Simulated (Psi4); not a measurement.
**Run report: Si$_{2}$H$_{6}$O$_{2}$ (charge −1), single-point calculation**

Si$_{2}$H$_{6}$O$_{2}$, charge −1, multiplicity 2, computed with MP2/def2-TZVPD, UHF (Psi4 1.11).

The geometry is that of the parent species in another charge or spin state. The geometry comes from this level: PBE0-D4/def2-TZVP.

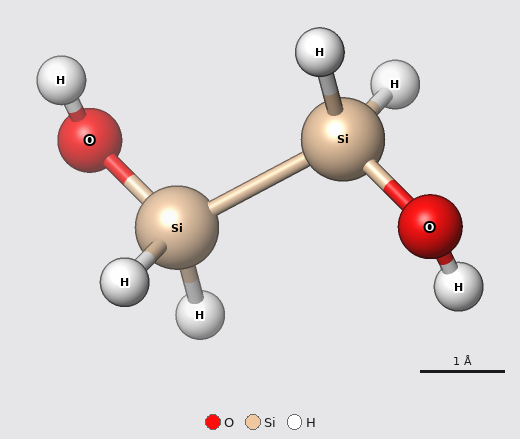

*The structure as given in the input (ball-and-stick view, seen at a tilt).*

### Input file (h6o2si2.py)
```python
import psi4

psi4.set_memory('1600 MB')
psi4.set_num_threads(1)
psi4.set_output_file('run.log', False)

molecule = psi4.geometry("""
-1 2
O     -1.023300     1.887700     1.029000
Si     0.114300     0.686000     0.959700
Si    -0.148600    -0.673600    -0.947700
O      0.987200    -1.877000    -1.014900
H     -1.013300     2.545500     0.332800
H     -0.079100    -0.112900     2.199100
H      1.498300     1.246700     0.986300
H     -1.533500    -1.232000    -0.975500
H      0.047500     0.124300    -2.187300
H      0.975700    -2.534100    -0.318000
symmetry c1
""")

psi4.set_options({
    'basis': 'def2-TZVPD',
    'reference': 'uhf',
    'puream': True,
    'scf_type': 'df',
    'num_frozen_docc': 12,
    'd_convergence': 1e-06,
    'e_convergence': 1e-06,
    'maxiter': 100,
})

e = psi4.energy("mp2", molecule=molecule)
print(f'total energy {e:.8f} hartree = {e * 27.211386:.5f} eV')
```

Run on 1 thread of Intel Xeon @ 2.60GHz (Ice Lake), 24 GiB of memory available, shared host.

Launch command:
```bash
python h6o2si2.py
```

### Output
```
h
    h
    h

    -----------------------------------------------------------------------

    Memory:     1.5 GiB
    Threads:    1
                ecpint, einsums, f̶o̶r̶t̶e̶, gauxc, gcp, g̶d̶m̶a̶, geometric, g̶p̶u̶_̶d̶f̶c̶c̶,
                i̶n̶t̶e̶g̶r̶a̶t̶o̶r̶x̶x̶, i̶p̶i̶, libefp, m̶d̶i̶, m̶p̶2̶d̶, m̶r̶c̶c̶, ooo,
                o̶p̶e̶n̶f̶e̶r̶m̶i̶o̶n̶p̶s̶i̶4̶, pcmsolver, p̶s̶i̶4̶f̶o̶c̶k̶c̶i̶, p̶s̶i̶x̶a̶s̶,
                p̶y̶e̶i̶n̶s̶u̶m̶s̶, r̶e̶s̶p̶, s̶i̶m̶i̶n̶t̶, s̶n̶s̶m̶p̶2̶,
                v̶2̶r̶d̶m̶_̶c̶a̶s̶s̶c̶f̶

   => Loading Basis Set <=

    Name: DEF2-TZVPD
    Role: ORBITAL
    Keyword: BASIS

         ---------------------------------------------------------
                                   SCF
                              UHF Reference
                        1 Threads,   1525 MiB Core
         ---------------------------------------------------------

  ==> Geometry <==

    Molecular point group: c1
    Full point group: C1

    Geometry (in Angstrom), charge = -1, multiplicity = 2:

       Center              X                  Y                   Z               Mass
    ------------   -----------------  -----------------  -----------------  -----------------
         O           -1.005827599958     1.881786081779     1.022627619532    15.994914619570
         SI           0.131772400042     0.680086081779     0.953327619532    27.976926534650
         SI          -0.131127599958    -0.679513918221    -0.954072380468    27.976926534650
         O            1.004672400042    -1.882913918221    -1.021272380468    15.994914619570
         H           -0.995827599958     2.539586081779     0.326427619532     1.007825032230
         H           -0.061627599958    -0.118813918221     2.192727619532     1.007825032230
         H            1.515772400042     1.240786081779     0.979927619532     1.007825032230
         H           -1.516027599958    -1.237913918221    -0.981872380468     1.007825032230
         H            0.064972400042     0.118386081779    -2.193672380468     1.007825032230
         H            0.993172400042    -2.540013918221    -0.324372380468     1.007825032230

  Running in c1 symmetry.

  Rotational constants: A =      0.39339  B =      0.06599  C =      0.05925 [cm^-1]
  Rotational constants: A =  11793.67412  B =   1978.47046  C =   1776.20187 [MHz]
  Nuclear repulsion =  221.901739804016700

  Charge       = -1
  Multiplicity = 2
  Electrons    = 51
  Nalpha       = 26
  Nbeta        = 25

  ==> Algorithm <==

  SCF Algorithm Type is DF.
  DIIS enabled.
  MOM disabled.
  Fractional occupation disabled.
  Guess Type is SAD.
  Energy threshold   = 1.00e-06
  Density threshold  = 1.00e-06
  Integral threshold = 1.00e-12

  ==> Primary Basis <==

  Basis Set: DEF2-TZVPD
    Blend: DEF2-TZVPD
    Number of shells: 88
    Number of basis functions: 220
    Number of Cartesian functions: 244
    Spherical Harmonics?: true
    Max angular momentum: 3

   => Loading Basis Set <=

    Name: (DEF2-TZVPD AUX)
    Role: JKFIT
    Keyword: DF_BASIS_SCF

  ==> Integral Setup <==

  DFHelper Memory: AOs need 0.190 GiB; user supplied 1.118 GiB.
  SCF_SUBTYPE=INCORE selected. In-core MEM_DF algorithm will be used.
  Using in-core AOs.

  ==> MemDFJK: Density-Fitted J/K Matrices <==

    J tasked:                   Yes
    K tasked:                   Yes
    wK tasked:                   No
    Memory [MiB]:              1144
    Algorithm:                 Core
    Schwarz Cutoff:           1E-12
    Mask sparsity (%):       4.9959
    Fitting Condition:        1E-10

   => Auxiliary Basis Set <=

  Basis Set: (DEF2-TZVPD AUX)
    Blend: DEF2-UNIVERSAL-JKFIT
    Number of shells: 162
    Number of basis functions: 518
    Number of Cartesian functions: 616
    Spherical Harmonics?: true
    Max angular momentum: 4

  Minimum eigenvalue in the overlap matrix is 1.9500202390E-04.
  Reciprocal condition number of the overlap matrix is 2.0151895164E-05.
    Using symmetric orthogonalization.

  ==> Pre-Iterations <==

  SCF Guess: Superposition of Atomic Densities via on-the-fly atomic UHF (no occupation information).

   -------------------------
    Irrep   Nso     Nmo
   -------------------------
     A        220     220
   -------------------------
    Total     220     220
   -------------------------

  ==> Iterations <==

                           Total Energy        Delta E     RMS |[F,P]|

   @DF-UHF iter SAD:  -730.15187173598531   -7.30152e+02   0.00000e+00
   @DF-UHF iter   1:  -730.96195220332174   -8.10080e-01   3.30108e-03 ADIIS/DIIS
   @DF-UHF iter   2:  -731.11455997779603   -1.52608e-01   2.34168e-03 ADIIS/DIIS
   @DF-UHF iter   3:  -731.20596239970041   -9.14024e-02   2.53975e-04 ADIIS/DIIS
   @DF-UHF iter   4:  -731.21047200142880   -4.50960e-03   9.33101e-05 DIIS
   @DF-UHF iter   5:  -731.21184207759575   -1.37008e-03   5.12542e-05 DIIS
   @DF-UHF iter   6:  -731.21254912724180   -7.07050e-04   3.04224e-05 DIIS
   @DF-UHF iter   7:  -731.21296699557274   -4.17868e-04   1.33290e-05 DIIS
   @DF-UHF iter   8:  -731.21305099687504   -8.40013e-05   4.33082e-06 DIIS
   @DF-UHF iter   9:  -731.21305820393832   -7.20706e-06   1.72237e-06 DIIS
   @DF-UHF iter  10:  -731.21305934836437   -1.14443e-06   6.01120e-07 DIIS
   @DF-UHF iter  11:  -731.21305945024938   -1.01885e-07   2.98171e-07 DIIS
  Energy and wave function converged.

  ==> Post-Iterations <==

   @Spin Contamination Metric:   2.815462602E-03
   @S^2 Expected:                7.500000000E-01
   @S^2 Observed:                7.528154626E-01
   @S   Expected:                5.000000000E-01
   @S   Observed:                5.000000000E-01

    Orbital Energies [Eh]
    ---------------------

    Alpha Occupied:

       1A    -68.630595     2A    -68.630559     3A    -20.403597
       4A    -20.403388     5A     -5.976673     6A     -5.976526
       7A     -4.083986     8A     -4.083946     9A     -4.083429
      10A     -4.083352    11A     -4.083122    12A     -4.082494
      13A     -1.189726    14A     -1.189101    15A     -0.615309
      16A     -0.585193    17A     -0.502097    18A     -0.462834
      19A     -0.410312    20A     -0.397263    21A     -0.391976
      22A     -0.375314    23A     -0.321019    24A     -0.307882
      25A     -0.224737    26A      0.042152

    Alpha Virtual:

      27A      0.149021    28A      0.188292    29A      0.214794
      30A      0.215431    31A      0.220590    32A      0.225613
      33A      0.233018    34A      0.236554    35A      0.262051
      36A      0.271500    37A      0.276695    38A      0.284298
      39A      0.304406    40A      0.308421    41A      0.315145
      42A      0.324373    43A      0.333157    44A      0.337301
      45A      0.342350    46A      0.368568    47A      0.380321
      48A      0.386878    49A      0.401763    50A      0.407432
      51A      0.412104    52A      0.415986    53A      0.433220
      54A      0.438730    55A      0.441249    56A      0.468040
      57A      0.469685    58A      0.475173    59A      0.493486
      60A      0.500409    61A      0.507215    62A      0.517033
      63A      0.520862    64A      0.523125    65A      0.532399
      66A      0.548057    67A      0.559765    68A      0.573360
      69A      0.579518    70A      0.587349    71A      0.593252
      72A      0.628131    73A      0.629236    74A      0.637671
      75A      0.658030    76A      0.660744    77A      0.675312
      78A      0.694352    79A      0.700959    80A      0.731241
      81A      0.732735    82A      0.742003    83A      0.753347
      84A      0.754190    85A      0.764981    86A      0.772769
      87A      0.779624    88A      0.787764    89A      0.818275
      90A      0.833995    91A      0.847939    92A      0.852411
      93A      0.895012    94A      0.908136    95A      0.915618
      96A      0.927691    97A      0.937138    98A      0.945835
      99A      0.953206   100A      1.020656   101A      1.032718
     102A      1.075913   103A      1.082966   104A      1.101194
     105A      1.122168   106A      1.148859   107A      1.181350
     108A      1.185890   109A      1.200527   110A      1.221679
     111A      1.280653   112A      1.288676   113A      1.365585
     114A      1.386390   115A      1.414430   116A      1.421828
     117A      1.444719   118A      1.456916   119A      1.507910
     120A      1.526232   121A      1.537054   122A      1.555930
     123A      1.576380   124A      1.586131   125A      1.587947
     126A      1.616060   127A      1.627855   128A      1.638447
     129A      1.650156   130A      1.677191   131A      1.752292
     132A      1.767644   133A      1.772126   134A      1.809546
     135A      1.835478   136A      1.878326   137A      1.941756
     138A      1.970405   139A      1.973569   140A      2.015232
     141A      2.026191   142A      2.088597   143A      2.093942
     144A      2.110334   145A      2.123656   146A      2.152404
     147A      2.238411   148A      2.263017   149A      2.268476
     150A      2.377647   151A      2.391449   152A      2.403595
     153A      2.416039   154A      2.443503   155A      2.458382
     156A      2.481763   157A      2.499565   158A      2.509780
     159A      2.520451   160A      2.555415   161A      2.618510
     162A      2.683057   163A      2.705811   164A      2.730751
     165A      2.867077   166A      2.880212   167A      2.945695
     168A      2.972356   169A      2.979348   170A      2.988590
     171A      3.122191   172A      3.162493   173A      3.363829
     174A      3.374090   175A      3.410146   176A      3.451867
     177A      3.469746   178A      3.504261   179A      3.509740
     180A      3.550148   181A      3.626108   182A      3.641144
     183A      4.129841   184A      4.145352   185A      4.477254
     186A      4.482176   187A      5.755326   188A      5.762438
     189A      5.790124   190A      5.799739   191A      5.863876
     192A      5.873211   193A      5.881605   194A      5.902998
     195A      6.045741   196A      6.061240   197A      6.095401
     198A      6.098966   199A      6.908666   200A      6.911564
     201A      7.055340   202A      7.074139   203A      7.085968
     204A      7.119225   205A      7.174280   206A      7.174555
     207A      7.226681   208A      7.233875   209A      7.307757
     210A      7.309082   211A      7.373995   212A      7.388586
     213A      7.645058   214A      7.665709   215A      7.747514
     216A      7.753193   217A     11.963146   218A     11.984578
     219A     45.537981   220A     45.598747

    Beta Occupied:

       1A    -68.630430     2A    -68.630394     3A    -20.401793
       4A    -20.401579     5A     -5.976491     6A     -5.976348
       7A     -4.083308     8A     -4.083229     9A     -4.083174
      10A     -4.082890    11A     -4.082751    12A     -4.082411
      13A     -1.183802    14A     -1.183170    15A     -0.611847
      16A     -0.584150    17A     -0.497704    18A     -0.460984
      19A     -0.405614    20A     -0.394253    21A     -0.390267
      22A     -0.374874    23A     -0.321030    24A     -0.307962
      25A     -0.222525

    Beta Virtual:

      26A      0.177965    27A      0.180805    28A      0.202772
      29A      0.223789    30A      0.229799    31A      0.233929
      32A      0.245295    33A      0.248877    34A      0.252557
      35A      0.266962    36A      0.275441    37A      0.284288
      38A      0.288733    39A      0.311757    40A      0.325050
      41A      0.327749    42A      0.332786    43A      0.341322
      44A      0.348635    45A      0.349579    46A      0.374758
      47A      0.387599    48A      0.390083    49A      0.407939
      50A      0.410505    51A      0.419179    52A      0.422980
      53A      0.438304    54A      0.445247    55A      0.447930
      56A      0.473876    57A      0.477627    58A      0.480604
      59A      0.500582    60A      0.503923    61A      0.513717
      62A      0.522224    63A      0.526965    64A      0.528309
      65A      0.537569    66A      0.554223    67A      0.564950
      68A      0.579364    69A      0.582762    70A      0.591950
      71A      0.596030    72A      0.631320    73A      0.632769
      74A      0.641782    75A      0.662711    76A      0.665231
      77A      0.679195    78A      0.697464    79A      0.707072
      80A      0.734183    81A      0.735473    82A      0.746227
      83A      0.756843    84A      0.757359    85A      0.767021
      86A      0.776152    87A      0.782022    88A      0.790065
      89A      0.820962    90A      0.838571    91A      0.851352
      92A      0.855516    93A      0.900044    94A      0.912769
      95A      0.918662    96A      0.931034    97A      0.940102
      98A      0.948494    99A      0.955986   100A      1.024452
     101A      1.035644   102A      1.078796   103A      1.085511
     104A      1.103636   105A      1.124916   106A      1.151003
     107A      1.183461   108A      1.188757   109A      1.202826
     110A      1.225693   111A      1.283058   112A      1.291048
     113A      1.368633   114A      1.387446   115A      1.415872
     116A      1.423627   117A      1.447872   118A      1.459532
     119A      1.509517   120A      1.527294   121A      1.538850
     122A      1.557194   123A      1.578068   124A      1.587601
     125A      1.589443   126A      1.617200   127A      1.629104
     128A      1.639498   129A      1.651411   130A      1.680356
     131A      1.754123   132A      1.769398   133A      1.774539
     134A      1.812192   135A      1.837641   136A      1.880625
     137A      1.943250   138A      1.972259   139A      1.974907
     140A      2.016563   141A      2.027225   142A      2.090239
     143A      2.096867   144A      2.111525   145A      2.126381
     146A      2.153411   147A      2.239981   148A      2.264211
     149A      2.269793   150A      2.377773   151A      2.391541
     152A      2.404113   153A      2.417077   154A      2.444142
     155A      2.458972   156A      2.482840   157A      2.500571
     158A      2.510501   159A      2.521338   160A      2.556869
     161A      2.619355   162A      2.683859   163A      2.706558
     164A      2.731638   165A      2.867519   166A      2.880958
     167A      2.946155   168A      2.972674   169A      2.979204
     170A      2.988300   171A      3.122784   172A      3.163246
     173A      3.364372   174A      3.375883   175A      3.411506
     176A      3.452068   177A      3.469645   178A      3.504481
     179A      3.509998   180A      3.550130   181A      3.625714
     182A      3.640959   183A      4.132321   184A      4.147718
     185A      4.477662   186A      4.482709   187A      5.755900
     188A      5.763085   189A      5.790929   190A      5.800531
     191A      5.864212   192A      5.873607   193A      5.881935
     194A      5.903316   195A      6.046224   196A      6.061649
     197A      6.096022   198A      6.099572   199A      6.910037
     200A      6.912945   201A      7.055578   202A      7.074377
     203A      7.086518   204A      7.119920   205A      7.175687
     206A      7.175904   207A      7.228231   208A      7.235300
     209A      7.307922   210A      7.309272   211A      7.374802
     212A      7.389322   213A      7.645574   214A      7.666416
     215A      7.747664   216A      7.753206   217A     11.963548
     218A     11.984973   219A     45.539740   220A     45.600495

    Final Occupation by Irrep:
              A
    DOCC [    25 ]
    SOCC [     1 ]
    NA   [    26 ]
    NB   [    25 ]

  @DF-UHF Final Energy:  -731.21305945024938

   => Energetics <=

    Nuclear Repulsion Energy =            221.9017398040166995
    One-Electron Energy =               -1463.3251005851936952
    Two-Electron Energy =                 510.2103013309276207
    Total Energy =                       -731.2130594502493750

  UHF NO Occupations:
  HONO-2 :   24  A 1.9997413
  HONO-1 :   25  A 1.9992646
  HONO-0 :   26  A 1.0000000
  LUNO+0 :   27  A 0.0007354
  LUNO+1 :   28  A 0.0002587
  LUNO+2 :   29  A 0.0001597
  LUNO+3 :   30  A 0.0000655

Computation Completed

Properties will be evaluated at   0.000000,   0.000000,   0.000000 [a0]

Properties computed using the SCF density matrix

 Multipole Moments:

 ------------------------------------------------------------------------------------
     Multipole            Electronic (a.u.)      Nuclear  (a.u.)        Total (a.u.)
 ------------------------------------------------------------------------------------

 L = 1.  Multiply by 2.5417464519 to convert [e a0] to [Debye]
 Dipole X            :          0.0058300            0.0004157            0.0062458
 Dipole Y            :         -0.0157120            0.0018975           -0.0138146
 Dipole Z            :          0.0014273           -0.0007918            0.0006354
 Magnitude           :                                                    0.0151742

 ------------------------------------------------------------------------------------

	total time  =          5 seconds =       0.08 minutes

  //>>>>>>>>>>>>>>>>>>>>>>>>>>>>>>>>>>>//
  //               DFMP2               //
  //<<<<<<<<<<<<<<<<<<<<<<<<<<<<<<<<<<<//

   => Loading Basis Set <=

    Name: (DEF2-TZVPD AUX)
    Role: RIFIT
    Keyword: DF_BASIS_MP2

	 --------------------------------------------------------
	                          DF-MP2
	      2nd-Order Density-Fitted Moller-Plesset Theory
	              UMP2 Wavefunction,   1 Threads

	 --------------------------------------------------------

	 --------------------------------------------------------
	                 NBF =   220, NAUX =   586
	 --------------------------------------------------------
	   CLASS    FOCC     OCC    AOCC    AVIR     VIR    FVIR
	   ALPHA      12      26      14     194     194       0
	    BETA      12      25      13     195     195       0
	 --------------------------------------------------------

	-----------------------------------------------------------
	 ==================> DF-MP2 Energies <====================
	-----------------------------------------------------------
	 Reference Energy          =    -731.2130594502493750 [Eh]
	 Singles Energy            =      -0.0000000000000000 [Eh]
	 Same-Spin Energy          =      -0.1764607806802969 [Eh]
	 Opposite-Spin Energy      =      -0.5668077601608089 [Eh]
	 Correlation Energy        =      -0.7432685408411058 [Eh]
	 Total Energy              =    -731.9563279910904612 [Eh]
	-----------------------------------------------------------
	 ================> DF-SCS-MP2 Energies <==================
	-----------------------------------------------------------
	 SCS Same-Spin Scale       =       0.3333333333333333 [-]
	 SCS Opposite-Spin Scale   =       1.2000000000000000 [-]
	 SCS Same-Spin Energy      =      -0.0588202602267656 [Eh]
	 SCS Opposite-Spin Energy  =      -0.6801693121929707 [Eh]
	 SCS Correlation Energy    =      -0.7389895724197364 [Eh]
	 SCS Total Energy          =    -731.9520490226691436 [Eh]
	-----------------------------------------------------------

	total time  =          1 seconds =       0.02 minutes
```

### Key numbers

```csv
quantity,value
outcome,converged
total energy,−731.956328 hartree
SCF energy,−731.213059 hartree
MP2 energy,−731.956328 hartree
correlation energy,−0.743269 hartree
basis functions,220
⟨S²⟩,0.753
wall time,7.2 s
peak memory,0.44 GiB
```

Further notes kept with the run: unbound anion.
